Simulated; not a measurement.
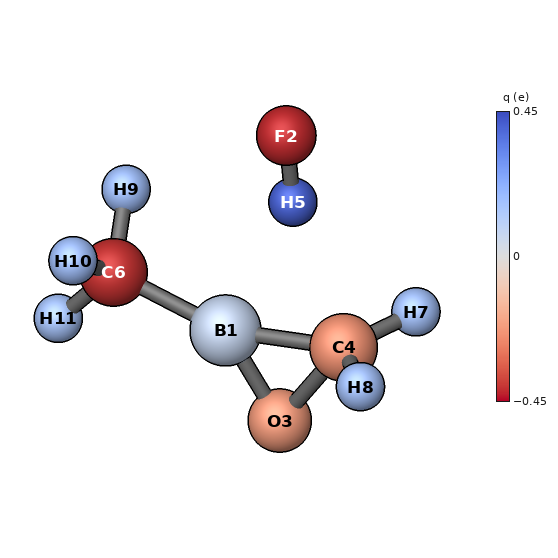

Atoms are coloured by their Mulliken charges. The computed structure is the end point of a PBE0-D4/def2-TZVP optimisation. Level of theory: RKS PBE0-D4/def2-TZVP.

Give the Mulliken charges atom by atom.

```
atom  value (e)
  B1       0.07
  F2      −0.41
  O3      −0.21
  C4      −0.23
  H5       0.40
  C6      −0.40
  H7       0.16
  H8       0.16
  H9       0.17
 H10       0.17
 H11       0.15
```

Mulliken values depend strongly on the basis set and can even reverse the polarity of a bond.

Cost: the PBE0-D4/def2-TZVP run behind this (11 atoms in its input) took 1.9 min on 4 threads of Arm Neoverse V1. The host was shared with other jobs. The program was a development build.
